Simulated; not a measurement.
# AlClH5NOSi: molecular dynamics, part 2 of 2

Aim: follow the molecule's vibrations and see whether its bonds hold. The start is relaxed first. Runs: 150 steps of 0.5 fs under a Langevin thermostat at 300 K; 150 steps of 1 fs under a Langevin thermostat at 1000 K.

RKS PBE0/def2-SVP. Earlier steps stand in the parts before.

## Step 9: The log goes on: dynamics from the start

The log, continued, cut to the lines that bear on the results:

```text
md step    75: t =    75.00 fs  T =   712.0 K  F+E_penalty+E_count = -30594.90595099 eV  E_kin = 0.920351 eV  (29 SCF iters)
[...]
md step    94: t =    94.00 fs  T =   538.0 K  F+E_penalty+E_count = -30594.61266739 eV  E_kin = 0.695384 eV  (30 SCF iters)
[...]
md step   113: t =   113.00 fs  T =   616.5 K  F+E_penalty+E_count = -30594.62600853 eV  E_kin = 0.796877 eV  (30 SCF iters)
[...]
md step   132: t =   132.00 fs  T =   791.3 K  F+E_penalty+E_count = -30594.76339046 eV  E_kin = 1.022808 eV  (30 SCF iters)
[...]
md step   149: t =   149.00 fs  T =   870.7 K  F+E_penalty+E_count = -30594.93845863 eV  E_kin = 1.125424 eV  (30 SCF iters)
[...]
md step   150: t =   150.00 fs  T =   833.8 K  F+E_penalty+E_count = -30594.88546642 eV  E_kin = 1.077780 eV  (27 SCF iters)
Total energy: -30594.88549867 eV, -1124.3413041179 hartree
Atom 0 at    -0.347235     0.145396    -0.403075 Å, force    -0.478524     0.109002     0.745497 eV/Å
Atom 1 at    -0.226326    -0.145791     1.265457 Å, force    -0.235438    -0.805535     1.994149 eV/Å
Atom 2 at     0.007734    -0.801512     2.850528 Å, force     0.540704     0.793589    -1.731339 eV/Å
Atom 3 at    -1.217642    -0.717171     3.699120 Å, force    -0.118809    -0.204424    -0.249279 eV/Å
Atom 4 at     0.569745    -2.184331     2.631611 Å, force    -0.371401     0.121642     0.218063 eV/Å
Atom 5 at     1.064310    -0.066513     3.674364 Å, force    -0.330988    -0.055097    -0.528694 eV/Å
Atom 6 at     1.144311     0.662929    -1.082351 Å, force     2.656982     1.689088     0.671004 eV/Å
Atom 7 at     1.835910     1.163550    -0.418802 Å, force    -1.388602    -1.312688    -1.586900 eV/Å
Atom 8 at     1.348309     0.919869    -2.046841 Å, force    -0.061103    -0.040152     0.277598 eV/Å
Atom 9 at    -2.018552     0.301123    -1.658023 Å, force    -0.212822    -0.295425     0.189901 eV/Å
Dipole moment:     0.293702     0.020799     0.085159 e Å
```

Run time: 6.7 min. Hardware: 2 threads of Arm Neoverse V2, shared host; peak memory 0.23 GiB.

## Step 10: What the atoms did

The trajectory, every 8 steps (energies from step 0):

| time (fs) | T (K) | potential energy change (meV/atom) |
| --- | --- | --- |
| 0.0 | 900 | 0.0 |
| 8.0 | 534 | 49.2 |
| 16.0 | 430 | 61.4 |
| 24.0 | 639 | 36.8 |
| 32.0 | 575 | 54.6 |
| 40.0 | 555 | 55.3 |
| 48.0 | 465 | 66.5 |
| 56.0 | 547 | 64.8 |
| 64.0 | 619 | 61.1 |
| 72.0 | 699 | 46.7 |
| 80.0 | 668 | 53.5 |
| 88.0 | 732 | 52.9 |
| 96.0 | 577 | 79.8 |
| 104.0 | 605 | 84.6 |
| 112.0 | 648 | 70.2 |
| 120.0 | 798 | 51.8 |
| 128.0 | 858 | 54.1 |
| 136.0 | 728 | 67.6 |
| 144.0 | 827 | 53.5 |
| 150.0 | 834 | 49.6 |

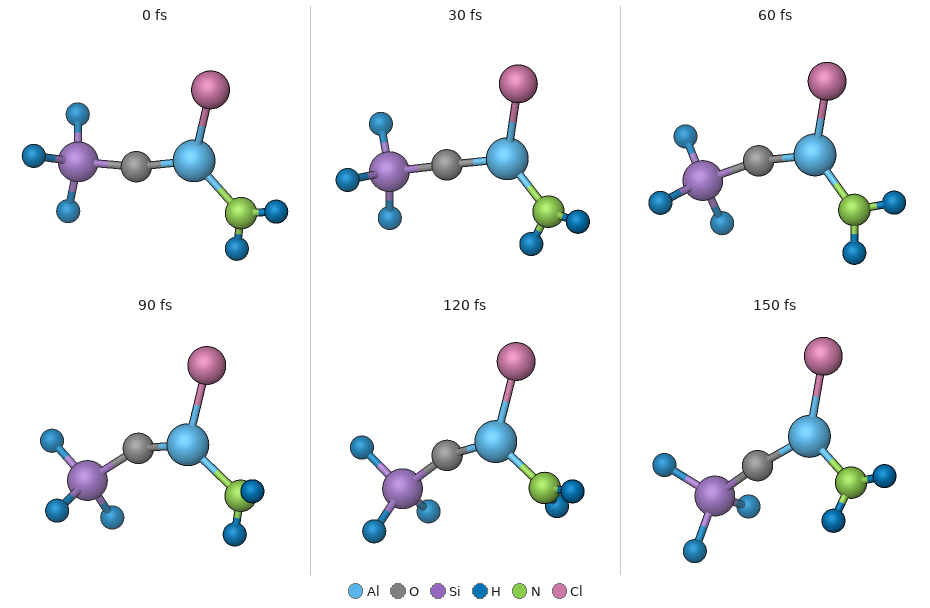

Six frames of the run, seen from a chosen angle. Sticks join atoms within a bonding distance in each frame.

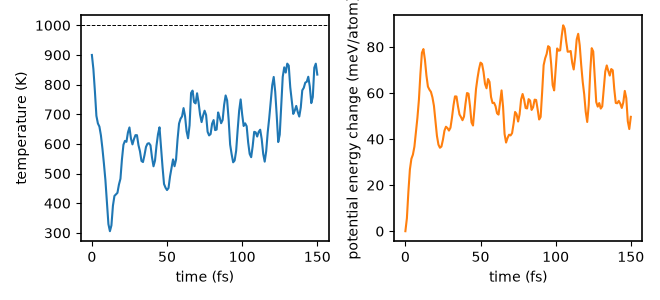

Time series of the run, each on its own scale. The dashed line is the set temperature.

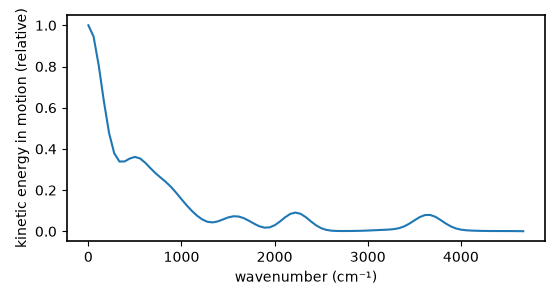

Power spectrum of the mass-weighted velocities; a run of 150 fs resolves no finer than about 440 cm⁻¹.

## Step 11: Snapshots as a file

Positions (Å) and forces (eV/Å):

```xyz
10
time_fs=19.0 T=482 dE=0.5443
Al   -0.133    0.034   -0.304   -0.158    0.619   -0.174
O    -0.584   -0.214    1.301    0.044    0.138   -0.818
Si   -1.163   -0.510    2.788    0.936   -2.539    0.164
H    -2.352   -1.426    2.663    0.112    0.106    0.172
H    -0.024   -1.246    3.571   -0.874    0.493   -0.348
H    -1.536    0.659    3.480   -0.445    1.537    0.836
N     1.590    0.061   -0.760   -2.294    0.887   -1.398
H     2.472    0.048   -0.327    1.112   -0.321    1.007
H     1.611    0.811   -1.458    0.420   -0.319   -0.238
Cl   -1.679    0.770   -1.683    1.147   -0.601    0.797
10
time_fs=38.0 T=602 dE=0.4818
Al   -0.174    0.023   -0.392   -0.435    1.026   -0.375
O    -0.640   -0.202    1.228    0.215   -0.716    0.645
Si   -0.987   -0.541    2.831   -0.089    0.953   -0.070
H    -2.255   -1.327    3.011    0.168    0.042   -0.244
H     0.096   -1.247    3.586    0.117   -0.166   -0.338
H    -1.141    0.774    3.586   -0.046   -0.382   -0.340
N     1.500    0.294   -0.858    0.276   -0.250   -0.945
H     1.986    0.060   -0.031    1.184   -0.254    1.488
H     2.242    0.331   -1.579   -1.332    0.012    0.255
Cl   -1.694    0.718   -1.666   -0.057   -0.265   -0.076
10
time_fs=56.0 T=547 dE=0.6480
Al   -0.228    0.104   -0.438    1.668   -0.094    3.174
O    -0.670   -0.279    1.193    0.031    0.405   -0.493
Si   -0.834   -0.547    2.823   -0.632    1.237   -0.656
H    -2.083   -1.341    3.031   -0.069    0.149    0.219
H     0.290   -1.389    3.151    0.848   -0.502    0.704
H    -0.861    0.792    3.681    0.034   -1.200   -0.770
N     1.491    0.376   -0.830   -2.669   -0.898   -2.732
H     2.281    0.338   -0.272    1.874   -0.224    1.485
H     1.653   -0.125   -1.727    0.448    0.755    0.620
Cl   -1.718    0.633   -1.648   -1.533    0.372   -1.550
10
time_fs=75.0 T=712 dE=0.4760
Al   -0.180    0.207   -0.291   -1.325    0.298   -2.561
O    -0.686   -0.334    1.190    0.119    0.221   -1.929
Si   -0.650   -0.605    2.737    0.243    0.119    3.799
H    -1.948   -1.137    3.213   -0.134   -0.287   -0.002
H     0.493   -1.483    3.191   -0.245   -0.009   -0.275
H    -0.456    0.697    3.510   -0.005   -0.293   -0.285
N     1.447    0.324   -0.950   -1.191    0.201   -1.278
H     2.182    0.488   -0.297    1.129    0.187   -0.096
H     1.576    0.592   -1.958    0.281   -0.264    1.714
Cl   -1.839    0.554   -1.713    1.129   -0.172    0.914
10
time_fs=94.0 T=538 dE=0.7693
Al   -0.276    0.360   -0.364    1.338   -1.701    0.442
O    -0.691   -0.390    1.131    0.414    0.289    1.736
Si   -0.468   -0.678    2.837   -0.181   -1.800   -3.189
H    -1.724   -1.210    3.475    0.173    0.317   -0.120
H     0.582   -1.809    2.938   -0.484    0.692    0.143
H     0.009    0.540    3.393    0.416    1.179    0.860
N     1.434    0.363   -1.071   -2.533    0.689    0.535
H     2.228    0.073   -0.497    0.032    0.771   -0.557
H     1.454    1.198   -1.688    1.195   -0.852    0.498
Cl   -1.851    0.470   -1.702   -0.369    0.416   -0.349
10
time_fs=112.0 T=648 dE=0.7020
Al   -0.291    0.345   -0.378   -0.665   -0.757    1.469
O    -0.586   -0.370    1.225    0.514    1.136   -1.926
Si   -0.299   -0.710    2.799   -0.315   -0.423    0.856
H    -1.588   -0.925    3.569    0.226   -0.197   -0.415
H     0.630   -1.877    2.919   -0.170   -0.170   -0.089
H     0.357    0.321    3.635    0.242    0.559   -0.206
N     1.270    0.544   -1.118    0.177    0.180    0.329
H     1.732   -0.289   -0.768    1.191    0.183   -0.349
H     1.791    1.141   -1.770   -0.350   -0.706    0.536
Cl   -1.874    0.399   -1.694   -0.850    0.194   -0.206
10
time_fs=131.0 T=864 dE=0.5421
Al   -0.343    0.237   -0.318    1.103    0.204   -1.848
O    -0.379   -0.234    1.256   -0.535   -0.233   -0.103
Si   -0.141   -0.742    2.771    0.451    1.400    1.046
H    -1.489   -0.905    3.359   -0.112    0.195    0.515
H     0.449   -2.074    2.827    0.574   -0.533    0.036
H     0.783    0.399    3.391   -0.864   -1.251   -0.106
N     1.262    0.595   -1.046   -1.360    0.498   -1.296
H     2.211    0.224   -1.005   -0.466    0.210    0.143
H     1.052    1.011   -1.987    0.838   -0.560    0.969
Cl   -1.964    0.345   -1.708    0.372    0.069    0.643
10
time_fs=150.0 T=834 dE=0.4965
Al   -0.347    0.145   -0.403   -0.478    0.109    0.746
O    -0.226   -0.146    1.266   -0.235   -0.805    1.994
Si    0.008   -0.801    2.850    0.541    0.794   -1.731
H    -1.218   -0.717    3.699   -0.119   -0.204   -0.249
H     0.570   -2.184    2.632   -0.371    0.122    0.218
H     1.064   -0.067    3.674   -0.331   -0.055   -0.529
N     1.144    0.663   -1.082    2.657    1.689    0.671
H     1.836    1.164   -0.419   -1.389   -1.313   -1.587
H     1.348    0.920   -2.047   -0.061   -0.040    0.278
Cl   -2.019    0.301   -1.658   -0.213   -0.295    0.190
```

Reading of run 2. Against a set 1000 K the second half averages 699 K with a spread of 89 K; 65 meV/atom has gone into potential energy, and a thermostat that acts over some 1000 fs has not made it up in 150 fs. The bonds all hold.

## Step 12: Summary of results

The summary covers parts 1 to 2.

| quantity | value |
| --- | --- |
| relaxation of the start | 18 moves, 1.098 eV lower |
| run 1: length | 150 steps of 0.5 fs |
| run 1: temperature, first and last step | 270 and 237 K |
| run 1: temperature, second half | mean 258 K, from 210 to 348 K |
| run 1: potential energy, second half | +19 meV/atom from this run's first step |
| run 1: bonds formed or broken | 0 |
| run 2: length | 150 steps of 1 fs |
| run 2: temperature, first and last step | 900 and 834 K |
| run 2: temperature, second half | mean 699 K, from 538 to 871 K |
| run 2: potential energy, second half | +65 meV/atom from this run's first step |
| run 2: bonds formed or broken | 0 |

What this shows: Mean temperatures of the second halves: 258 K, 699 K. No bond formed or broke in any run. A run of 150 fs with 10 atoms shows the motion but fixes no equilibrium value. The nuclei move classically, without zero-point motion, which matters most for hydrogen.
